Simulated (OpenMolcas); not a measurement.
# SiH3 (silyl radical): a chain of runs

Wanted: a single-point energy (ROHF/STO-3G), then a single-point energy (CASSCF(3,3)/STO-3G), then a single-point energy (CASPT2(3,3)/STO-3G), then the energy (SC-NEVPT2(3,3)/STO-3G), then the energy (MRCI(3,3)/STO-3G) of SiH3 (silyl radical). 

Program for the calculation: OpenMolcas 26.06.

1 further run of the same task is left out (set aside as unsound or not needed).

### 1 The structure to begin with

SiH3 has 4 atoms, charge 0, and is taken as a doublet. SMILES: `[SiH3]`. The Si1–H2 distance was set to 1.811 Å, away from the relaxed value.

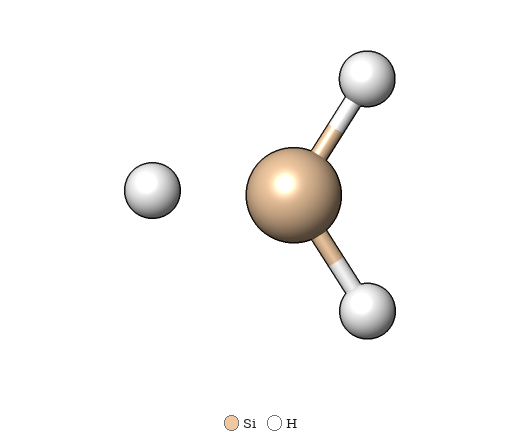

Viewed from a chosen angle; silicon light orange, hydrogen white.

### 2 A single-point energy at ROHF/STO-3G (run 1)

Contents of struct.xyz:

```xyz
4

Si     0.111422    -0.189070    -0.420273
H      0.587110     0.661780     1.105640
H     -0.290098    -1.571760    -0.261793
H     -0.693848     0.588540    -1.339123
```

Contents of step1.input:

```
* H3Si Hartree-Fock

&gateway
  baslib
  $CurrDir
  coord
  struct.xyz
  basis
  STO-3G
  group
  NoSym

&seward

&scf
  uhf
  spin
  2
  scramble
  0.25
  prorbitals
  1 1

&rasscf
  fileorb
  $Project.UnaOrb
  spin
  2
  nactel
  1 0 0
  inactive
  8
  ras2
  1
  outorbitals
  Canonical
  orblisting
  Nothing
```

The basis set STO-3G is read from a file made from the Basis Set Exchange's data (not shown).

Command:

```
$ export MOLCAS_MEM=1860
$ pymolcas step1.input > step1.log
```

The program printed, shortened:

```text
--- Start Module: gateway ---
[...]
--- Stop Module: gateway /rc=_RC_ALL_IS_WELL_ ---
[...]
      Basis functions           12
[...]
--- Start Module: scf ---
[...]
       Convergence after  14 Iterations
[...]
::    Total SCF energy                               -287.2167297728
[...]
      Total spin, S                                     0.5047695272
[...]
--- Stop Module: scf /rc=_RC_ALL_IS_WELL_ ---
[...]
--- Start Module: rasscf ---
[...]
      Number of active orbitals                  1
[...]
      Spin quantum number                      0.5
[...]
      Active orbitals                            1
[...]
      Number of CSFs                             1
[...]
      Number of root(s) required                 1
[...]
      Convergence after  7 iterations
[...]
      printout of CI-coefficients larger than  0.05 for root  1
      energy=    -287.215927
      conf/sym  1     Coeff  Weight
             1  u   1.00000 1.00000
      Natural orbitals and occupation numbers for root  1
      sym 1:   1.000000
      ************************************************************************************************************************
      *                                                    Final results                                                     *
[...]
::    RASSCF root number  1 Total energy:   -287.21592695
[...]
      Total electronic charge=   17.000000
      Total            charge=   -0.000000
[...]
      Dipole Moment (debye):
      Origin of the operator (angstrom)=    0.0877   -0.1811   -0.3954
                   X=  1.8879E-02               Y= -1.9410E-01               Z= -3.9453E-01           Total=  4.4009E-01
      Quadrupole Moment (debye*angstrom):
[...]
--- Stop Module: rasscf /rc=_RC_ALL_IS_WELL_ ---
[...]
```

It took 4.5 s on 1 thread of AMD EPYC 7R43 (Zen 3), shared host; peak memory 0.37 GiB.

### 3 A single-point energy at CASSCF(3,3)/STO-3G (run 2)

struct.xyz is that of step 2.

Contents of step2.input:

```
>>> EXPORT MOLCAS_PRINT=2

&gateway
  baslib
  $CurrDir
  coord
  struct.xyz
  basis
  STO-3G
  group
  NoSym

&seward

&rasscf
  fileorb
  $CurrDir/step1.RasOrb
  spin
  2
  nactel
  3 0 0
  inactive
  7
  ras2
  3
  orblisting
  Nothing
  orbappear
  Compact
```

The basis set STO-3G is read from a file made from the Basis Set Exchange's data (not shown).

Command:

```
$ export MOLCAS_MEM=1860
$ pymolcas step2.input > step2.log
```

The program printed, shortened:

```text
--- Start Module: gateway ---
[...]
--- Stop Module: gateway /rc=_RC_ALL_IS_WELL_ ---
--- Start Module: seward ---
[...]
      Basis functions           12
--- Stop Module: seward /rc=_RC_ALL_IS_WELL_ ---
[...]
--- Start Module: rasscf ---
[...]
      Number of active orbitals                  3
[...]
      Spin quantum number                      0.5
[...]
      Active orbitals                            3
[...]
      Number of CSFs                             8
[...]
      Number of root(s) required                 1
[...]
      Convergence after 10 iterations
[...]
      printout of CI-coefficients larger than  0.05 for root  1
      energy=    -287.246027
      conf/sym  111     Coeff  Weight
             1  2u0   0.98150 0.96335
             7  u02  -0.05757 0.00331
             8  0u2   0.17043 0.02905
      Natural orbitals and occupation numbers for root  1
      sym 1:   1.931930   0.999119   0.068950
      ************************************************************************************************************************
      *                                                    Final results                                                     *
[...]
::    RASSCF root number  1 Total energy:   -287.24602653
[...]
      Total electronic charge=   17.000000
      Total            charge=   -0.000000
[...]
      Dipole Moment (debye):
      Origin of the operator (angstrom)=    0.0877   -0.1811   -0.3954
                   X=  1.3425E-01               Y= -8.0019E-02               Z= -2.0941E-01           Total=  2.6131E-01
      Quadrupole Moment (debye*angstrom):
[...]
--- Stop Module: rasscf /rc=_RC_ALL_IS_WELL_ ---
[...]
```

It took 3.6 s on 1 thread of AMD EPYC 7R43 (Zen 3), shared host; peak memory 0.37 GiB.

### 4 A single-point energy at CASPT2(3,3)/STO-3G (run 3)

struct.xyz is that of step 3.

Contents of step3.inp:

```
* H3Si CASPT2

&GATEWAY
 BasLib
 $CurrDir
 Coord
 struct.xyz
 Basis
 STO-3G
 Group
 NoSym

&SEWARD

&RASSCF
 FileOrb
 $CurrDir/step2.RasOrb
 Spin
 2
 Nactel
 3 0 0
 Inactive
 7
 Ras2
 3
 OrbListing
 Nothing
 OrbAppear
 Compact

&CASPT2
 Imaginary
 0.1
 Frozen
 5
```

The basis set STO-3G is read from a file made from the Basis Set Exchange's data (not shown).

Command:

```
$ export MOLCAS_MEM=1860
$ pymolcas step3.inp > step3.log
```

The program printed, shortened:

```text
--- Start Module: gateway ---
[...]
--- Stop Module: gateway /rc=_RC_ALL_IS_WELL_ ---
[...]
      Basis functions           12
[...]
--- Start Module: rasscf ---
[...]
      Number of active orbitals                  3
[...]
      Spin quantum number                      0.5
[...]
      Active orbitals                            3
[...]
      Number of CSFs                             8
[...]
      Number of root(s) required                 1
[...]
      Convergence after  4 iterations
[...]
      printout of CI-coefficients larger than  0.05 for root  1
      energy=    -287.246027
      conf/sym  111     Coeff  Weight
             1  2u0   0.98150 0.96335
             7  u02  -0.05757 0.00331
             8  0u2   0.17043 0.02905
      Natural orbitals and occupation numbers for root  1
      sym 1:   1.931930   0.999119   0.068950
      ************************************************************************************************************************
      *                                                    Final results                                                     *
[...]
::    RASSCF root number  1 Total energy:   -287.24602653
[...]
      Total electronic charge=   17.000000
      Total            charge=   -0.000000
[...]
      Dipole Moment (debye):
      Origin of the operator (angstrom)=    0.0877   -0.1811   -0.3954
                   X=  1.3425E-01               Y= -8.0019E-02               Z= -2.0941E-01           Total=  2.6131E-01
      Quadrupole Moment (debye*angstrom):
[...]
--- Stop Module: rasscf /rc=_RC_ALL_IS_WELL_ ---
--- Start Module: caspt2 ---
[...]
 ###    WARNING: User changed nr of frozen orbitals.                         ###
 ###############################################################################
[...]
      E2 (Variational):          -0.0240227241
      Total energy:            -287.2700492507
[...]
      Reference weight:           0.98801
[...]
::    CASPT2 Root  1     Total energy:   -287.27004925
[...]
--- Stop Module: caspt2 /rc=_RC_ALL_IS_WELL_ ---
[...]
```

It took 3.3 s on 1 thread of AMD EPYC 7R43 (Zen 3), shared host; peak memory 0.37 GiB.

### 5 A single-point energy at SC-NEVPT2(3,3)/STO-3G (run 4)

struct.xyz is that of step 4.

Contents of step4.input:

```
>>> EXPORT MOLCAS_PRINT=2

&GATEWAY
 BasLib=$CurrDir
 Coord=struct.xyz
 Basis=STO-3G
 Group=NoSym

&SEWARD

&RASSCF
 FileOrb=$CurrDir/step2.RasOrb
 Spin=2
 Nactel=3 0 0
 Inactive=7
 Ras2=3
 OrbListing=Nothing
 OrbAppear=Compact

&CASPT2
 SC-NEVPT2
 Frozen=5
```

The basis set STO-3G is read from a file made from the Basis Set Exchange's data (not shown).

Command:

```
$ export MOLCAS_MEM=1860
$ pymolcas step4.input > step4.log
```

The program printed, shortened:

```text
--- Start Module: gateway ---
[...]
--- Stop Module: gateway /rc=_RC_ALL_IS_WELL_ ---
[...]
      Basis functions           12
[...]
--- Start Module: rasscf ---
[...]
      Number of active orbitals                  3
[...]
      Spin quantum number                      0.5
[...]
      Active orbitals                            3
[...]
      Number of CSFs                             8
[...]
      Number of root(s) required                 1
[...]
      Convergence after  4 iterations
[...]
      printout of CI-coefficients larger than  0.05 for root  1
      energy=    -287.246027
      conf/sym  111     Coeff  Weight
             1  2u0   0.98150 0.96335
             7  u02  -0.05757 0.00331
             8  0u2   0.17043 0.02905
      Natural orbitals and occupation numbers for root  1
      sym 1:   1.931930   0.999119   0.068950
      ************************************************************************************************************************
      *                                                    Final results                                                     *
[...]
::    RASSCF root number  1 Total energy:   -287.24602653
[...]
      Total electronic charge=   17.000000
      Total            charge=   -0.000000
[...]
      Dipole Moment (debye):
      Origin of the operator (angstrom)=    0.0877   -0.1811   -0.3954
                   X=  1.3425E-01               Y= -8.0019E-02               Z= -2.0941E-01           Total=  2.6131E-01
      Quadrupole Moment (debye*angstrom):
[...]
--- Stop Module: rasscf /rc=_RC_ALL_IS_WELL_ ---
--- Start Module: caspt2 ---
[...]
 ###    WARNING: User changed nr of frozen orbitals.                         ###
 ###############################################################################
[...]
      E2 (Variational):          -0.0235262439
[...]
      E2 (Variational):          -0.0234702868
      Total energy:            -287.2694968135
[...]
      Reference weight:           0.98844
[...]
::    SC-NEVPT2 Root  1     Total energy:   -287.26949681
[...]
--- Stop Module: caspt2 /rc=_RC_ALL_IS_WELL_ ---
[...]
```

Wall time 2.9 s (1 thread of AMD EPYC 7R43 (Zen 3), shared host); peak memory 0.37 GiB.

### 6 A single-point energy at MRCI(3,3)/STO-3G (run 5)

struct.xyz is that of step 5.

Contents of step5.input:

```
* H3Si MRCI

&GATEWAY
  BasLib=$CurrDir
  Coord=struct.xyz
  Basis=STO-3G
  Group=NoSym

&SEWARD

&RASSCF
  FileOrb=$CurrDir/step2.RasOrb
  Spin=2
  Nactel=3 0 0
  Inactive=7
  Ras2=3
  OrbListing=Nothing
  OrbAppear=Compact

&MOTRA
  LumOrb
  Frozen=5

&GUGA
  Electrons=7
  Spin=2
  Inactive=2
  Active=3
  CIAll=1

&MRCI
  SDCI
```

The basis set STO-3G is read from a file made from the Basis Set Exchange's data (not shown).

Command:

```
$ export MOLCAS_MEM=1860
$ pymolcas step5.input > step5.log
```

The program printed, shortened:

```text
--- Start Module: gateway ---
[...]
--- Stop Module: gateway /rc=_RC_ALL_IS_WELL_ ---
[...]
      Basis functions           12
[...]
      Number of active orbitals                  3
[...]
      Spin quantum number                      0.5
[...]
      Active orbitals                            3
[...]
      Number of CSFs                             8
[...]
      Number of root(s) required                 1
[...]
      Convergence after  4 iterations
[...]
      printout of CI-coefficients larger than  0.05 for root  1
      energy=    -287.246027
      conf/sym  111     Coeff  Weight
             1  2u0   0.98150 0.96335
             7  u02  -0.05757 0.00331
             8  0u2   0.17043 0.02905
      Natural orbitals and occupation numbers for root  1
      sym 1:   1.931930   0.999119   0.068950
      ************************************************************************************************************************
      *                                                    Final results                                                     *
[...]
::    RASSCF root number  1 Total energy:   -287.24602653
[...]
      Dipole Moment (debye):
      Origin of the operator (angstrom)=    0.0877   -0.1811   -0.3954
                   X=  1.3425E-01               Y= -8.0019E-02               Z= -2.0941E-01           Total=  2.6131E-01
      Quadrupole Moment (debye*angstrom):
[...]
      *** WARNING: Default frozen orbitals is overwritten by user input.
      *** Default values:   2
[...]
--- Start Module: guga ---
[...]
--- Stop Module: guga /rc=_RC_ALL_IS_WELL_ ---
--- Start Module: mrci ---
[...]
       (But an ACPF correction will be computed)
       USE THE DEFAULT ACPF G-VALUE GFAC=  0.28571428571428570
[...]
                      CI ENERGY:  -287.28294472
[...]
                ACPF CORRECTION:    -0.00079174
[...]
      Total electronic charge=   17.000000
      Total            charge=   -0.000000
[...]
     ACPF CORRECTION:     -0.00079174
[...]
  CI State   1     Total energy:   -287.28294472     QDav:     -0.00111802     QACPF:     -0.00079174
[...]
--- Stop Module: mrci /rc=_RC_ALL_IS_WELL_ ---
[...]
```

Run time: 3.6 s. Hardware: 1 thread of AMD EPYC 7R43 (Zen 3), shared host; peak memory 0.37 GiB.

### 7 What came out

| quantity | value |
| --- | --- |
| run 1, ROHF/STO-3G: total energy | -287.21593 Eh |
| run 1, ROHF/STO-3G: dipole moment | 0.44 D |
| run 2, CASSCF(3,3)/STO-3G: total energy | -287.24603 Eh |
| run 2, CASSCF(3,3)/STO-3G: dipole moment (CASSCF density) | 0.26 D |
| run 3, CASPT2(3,3)/STO-3G: total energy | -287.27005 Eh |
| run 3, CASPT2(3,3)/STO-3G: dipole moment (CASSCF density) | 0.26 D |
| run 4, SC-NEVPT2(3,3)/STO-3G: total energy | -287.26950 Eh |
| run 4, SC-NEVPT2(3,3)/STO-3G: dipole moment (CASSCF density) | 0.26 D |
| run 5, MRCI(3,3)/STO-3G: total energy | -287.28294 Eh |
| run 5, MRCI(3,3)/STO-3G: dipole moment (CASSCF density) | 0.26 D |

In words: Mulliken charges (run 3, CASPT2(3,3)/STO-3G) of the CASSCF density run from -0.16 on H4 to +0.44 on Si1; they depend strongly on the basis. Mulliken charges (run 4, SC-NEVPT2(3,3)/STO-3G) of the CASSCF density run from -0.16 on H4 to +0.44 on Si1. Mulliken charges (run 5, MRCI(3,3)/STO-3G) of the CASSCF density run from -0.16 on H4 to +0.44 on Si1; they depend strongly on the basis.
